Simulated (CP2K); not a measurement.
# CH2FNOSi (SMILES F[SiH]1N=CO1) at PM3

Aim: the energy difference between two shapes of CH2FNOSi at PM3, from 2 runs. 

The calculation is run with CP2K 2026.2.

2 further runs of the same task are left out: 2 set aside as unsound or not needed.

### 1 Starting point

The species is CH2FNOSi (7 atoms), meant as a singlet with charge 0. SMILES: `F[SiH]1N=CO1`. The coordinates come from a GFN2-xTB relaxation.

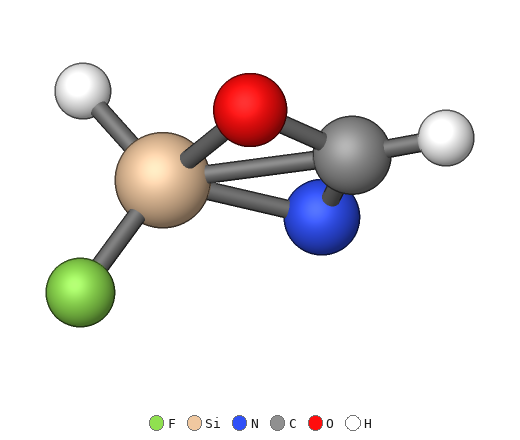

Viewed from a chosen angle; fluorine green, silicon light orange, nitrogen blue, carbon grey, oxygen red, hydrogen white.

### 2 Energy and forces at PM3

File qs.inp:

```
&GLOBAL
 PROJECT qs
 RUN_TYPE ENERGY_FORCE
 PRINT_LEVEL MEDIUM
&END GLOBAL

&FORCE_EVAL
 METHOD Quickstep
 &DFT
  ! Quickstep
  &QS
   METHOD PM3
   EPS_DEFAULT 1.0E-10
   &SE
    &COULOMB
     CUTOFF [angstrom] 50
     RC_RANGE [angstrom] 0
    &END COULOMB
    &EXCHANGE
     CUTOFF [angstrom] 50
     RC_RANGE [angstrom] 0
    &END EXCHANGE
   &END SE
  &END QS
  ! isolated system
  &POISSON
   PERIODIC NONE
   POISSON_SOLVER ANALYTIC
  &END POISSON
  &SCF
   SCF_GUESS ATOMIC
   EPS_SCF 1.0E-07
   MAX_SCF 80
   ADDED_MOS 2
   &DIAGONALIZATION
    ALGORITHM STANDARD
   &END DIAGONALIZATION
   &MIXING
    METHOD DIRECT_P_MIXING
    ALPHA 0.4
   &END MIXING
  &END SCF
  &PRINT
   &MOMENTS
    PERIODIC F
    REFERENCE COM
    MAX_MOMENT 1
   &END MOMENTS
   &MO ON
    ENERGIES T
    OCCUPATION_NUMBERS T
    NDIGITS 6
    &EACH
     QS_SCF 0
    &END EACH
    ADD_LAST NUMERIC
   &END MO
   &HIRSHFELD OFF
   &END HIRSHFELD
  &END PRINT
 &END DFT
 ! atoms, cell and kinds
 &SUBSYS
  ! vacuum box
  &CELL
   ABC 11.8 10.6 10.3
   PERIODIC NONE
  &END CELL
  &COORD
   F     -2.026630    -0.408380     0.628260
   Si    -0.716090     0.454470     0.341750
   N      0.064370     0.207470    -1.228540
   C      0.941170    -0.463890    -0.578480
   O      0.671690    -0.512940     0.730410
   H     -0.747890     1.680390     1.079380
   H      1.813380    -0.957120    -0.972790
  &END COORD
  &TOPOLOGY
   &CENTER_COORDINATES
   &END CENTER_COORDINATES
  &END TOPOLOGY
 &END SUBSYS
 ! extra output
 &PRINT
  &FORCES ON
  &END FORCES
 &END PRINT
&END FORCE_EVAL
```

The run is started by

```bash
$ OMP_NUM_THREADS=1 cp2k.psmp -i qs.inp > qs.out 2>&1
```

Standard output:

```text
CP2K| version string:                                       CP2K version 2026.2
[...]
 GLOBAL| Method name                                                        CP2K
[...]
 GLOBAL| Run type                                                   ENERGY_FORCE
[...]
                             - Atoms:                                          7
[...]
                             - Spherical basis functions:                     22
[...]
 Number of electrons:                                                         28
[...]
     1 P_Mix/Diag. 0.40E+00    0.0     0.70106387       -35.7461112943 -3.57E+01
[...]
    21 DIIS/Diag.  0.50E-07    0.0     0.00000009       -41.1542408420  0.00E+00
  *** SCF run converged in    21 steps ***
  Core-core repulsion energy [eV]:                           1814.23349315664814
  Core Hamiltonian energy [eV]:                             -1871.76715494967902
  Two-electron integral energy [eV]:                        -2124.66036616622159
  Electronic energy [eV]:                                   -2934.09733803278959
  Total energy [eV]:                                        -1119.86384487614168
  Atomic reference energy [eV]:                              1114.56937656735272
  Heat of formation [kcal/mol]:                              -122.09334935273370
[...]
 SE_DIPOLE| Moment [Debye]         -0.20413406      -0.93344478      -1.17932200
 SE_DIPOLE| Derivative [a.u.]       0.00000000       0.00000000       0.00000000
 ENERGY| Total FORCE_EVAL ( QS ) energy [hartree]            -41.154240841974783
 FORCES| Atomic forces [hartree/bohr]
 FORCES|   Atom     x               y               z               |f|
 FORCES|      1  4.30418974E-03  3.96533340E-03 -4.57204788E-03   7.42654295E-03
 FORCES|      2 -4.06674610E-02 -6.33085151E-04  2.68935912E-02   4.87597009E-02
 FORCES|      3 -2.48717831E-02  2.19910218E-02 -2.67862025E-02   4.26580740E-02
 FORCES|      4  5.23949439E-02 -3.25815740E-02 -1.55836425E-02   6.36367742E-02
 FORCES|      5  1.42776768E-03 -4.71955499E-03  1.91530411E-02   1.97775556E-02
 FORCES|      6 -2.35491516E-03  1.77496567E-02  3.92493154E-03   1.83303307E-02
 FORCES|      7  9.76725785E-03 -5.77179773E-03 -3.02967102E-03   1.17427374E-02
 FORCES| Sum    -6.80011603E-16  0.00000000E+00 -5.27355937E-16
 FORCES| Total atomic force                                       8.60534754E-16
[...]
```

It took 0.9 s on 1 thread of Intel Xeon Platinum 8488C (Sapphire Rapids), shared host; peak memory 0.19 GiB.

### 3 The distorted shape at the same level

File calc.inp:

```
&GLOBAL
 PROJECT calc
 RUN_TYPE ENERGY_FORCE
 PRINT_LEVEL MEDIUM
&END
&FORCE_EVAL
 METHOD QUICKSTEP
 &DFT
  CHARGE 0
  MULTIPLICITY 1
  &QS
   METHOD PM3
   EPS_DEFAULT 1.0E-10
   &SE
    &COULOMB
     CUTOFF [angstrom] 50
     RC_RANGE [angstrom] 0
    &END
    &EXCHANGE
     CUTOFF [angstrom] 50
     RC_RANGE [angstrom] 0
    &END
   &END
  &END
  &POISSON
   PERIODIC NONE
   POISSON_SOLVER ANALYTIC
  &END
  &SCF
   SCF_GUESS ATOMIC
   EPS_SCF 1.0E-07
   MAX_SCF 80
   ADDED_MOS 2
   &DIAGONALIZATION
    ALGORITHM STANDARD
   &END
   &MIXING
    METHOD DIRECT_P_MIXING
    ALPHA 0.4
   &END
  &END
  &PRINT
   &MOMENTS
    PERIODIC F
    REFERENCE COM
    MAX_MOMENT 1
   &END
   &MO ON
    ENERGIES T
    OCCUPATION_NUMBERS T
    NDIGITS 6
    &EACH
     QS_SCF 0
    &END
    ADD_LAST NUMERIC
   &END
   &HIRSHFELD OFF
   &END
  &END
 &END
 &SUBSYS
  &CELL
   ABC [angstrom] 11.9 10.8 10.4
   PERIODIC NONE
  &END
  &COORD
   F     -2.042027    -0.455940     0.664890
   Si    -0.750473     0.395487     0.312601
   N     -0.057669     0.200249    -1.288242
   C      1.025623    -0.446733    -0.570856
   O      0.744353    -0.516614     0.710778
   H     -0.858453     1.765315     1.104571
   H      1.849480    -1.005837    -0.973695
  &END
  &TOPOLOGY
   &CENTER_COORDINATES
   &END
  &END
 &END
 &PRINT
  &FORCES ON
  &END
 &END
&END
```

The run is started by

```bash
$ OMP_NUM_THREADS=1 cp2k.psmp calc.inp > calc.out
```

Standard output:

```text
CP2K| version string:                                       CP2K version 2026.2
[...]
 GLOBAL| Method name                                                        CP2K
[...]
 GLOBAL| Run type                                                   ENERGY_FORCE
[...]
                             - Atoms:                                          7
[...]
                             - Spherical basis functions:                     22
[...]
 Number of electrons:                                                         28
[...]
     1 P_Mix/Diag. 0.40E+00    0.0     0.71305679       -35.8982345098 -3.59E+01
[...]
    25 DIIS/Diag.  0.86E-07    0.0     0.00000006       -41.1350992131 -7.82E-14
  *** SCF run converged in    25 steps ***
  Core-core repulsion energy [eV]:                           1777.50684727689531
  Core Hamiltonian energy [eV]:                             -1867.13963421374569
  Two-electron integral energy [eV]:                        -2059.42037545915173
  Electronic energy [eV]:                                   -2896.84982194332133
  Total energy [eV]:                                        -1119.34297466642624
  Atomic reference energy [eV]:                              1114.56937656735272
  Heat of formation [kcal/mol]:                              -110.08179601570670
[...]
 SE_DIPOLE| Moment [Debye]         -0.82230861      -0.38122759      -1.67712372
 SE_DIPOLE| Derivative [a.u.]       0.00000000       0.00000000       0.00000000
 ENERGY| Total FORCE_EVAL ( QS ) energy [hartree]            -41.135099213145409
 FORCES| Atomic forces [hartree/bohr]
 FORCES|   Atom     x               y               z               |f|
 FORCES|      1  4.40372768E-03 -1.15449778E-03 -2.50299657E-03   5.19525500E-03
 FORCES|      2 -1.92688025E-02  2.31605426E-02  4.47831620E-02   5.39743373E-02
 FORCES|      3  9.64734930E-02 -5.08287779E-02  5.21241274E-02   1.20862005E-01
 FORCES|      4 -7.52397836E-02  3.11854606E-02 -8.20882682E-02   1.15637545E-01
 FORCES|      5 -2.18730227E-02  1.38720620E-02  6.81250446E-03   2.67819612E-02
 FORCES|      6  2.88334142E-03 -1.72847286E-02 -1.36359461E-02   2.22039304E-02
 FORCES|      7  1.26210467E-02  1.04993894E-03 -5.49258301E-03   1.38044072E-02
 FORCES| Sum     2.49800181E-16  4.44089210E-16 -4.16333634E-16
 FORCES| Total atomic force                                       6.57988641E-16
[...]
```

It took 0.96 s on 1 thread of Intel Xeon Platinum 8488C (Sapphire Rapids), shared host; peak memory 0.18 GiB.

### 4 Summary of results

At PM3:

| quantity | value |
| --- | --- |
| first shape: total energy | -41.15424 Eh |
| first shape: dipole moment | 1.52 D |
| first shape: HOMO energy | -9.66 eV |
| first shape: LUMO energy | 0.16 eV |
| first shape: HOMO–LUMO gap | 9.82 eV |
| first shape: heat of formation at this unrelaxed shape | -122.1 kcal/mol |
| first shape: largest force on an atom | 3.272 eV/Å |
| distorted shape: total energy | -41.13510 Eh |
| distorted shape: dipole moment | 1.91 D |
| distorted shape: HOMO energy | -9.40 eV |
| distorted shape: LUMO energy | 0.22 eV |
| distorted shape: HOMO–LUMO gap | 9.62 eV |
| distorted shape: heat of formation at this unrelaxed shape | -110.1 kcal/mol |
| distorted shape: largest force on an atom | 6.215 eV/Å |
| energy change with the atoms displaced | 0.521 eV |

What this shows: With the atoms displaced the energy rises by 0.52 eV (50.3 kJ/mol). The first shape isn't relaxed at this level, so the change isn't measured from a minimum. The largest force (first shape) is 3.27 eV/Å: the shape isn't a stationary point for this species at this level.
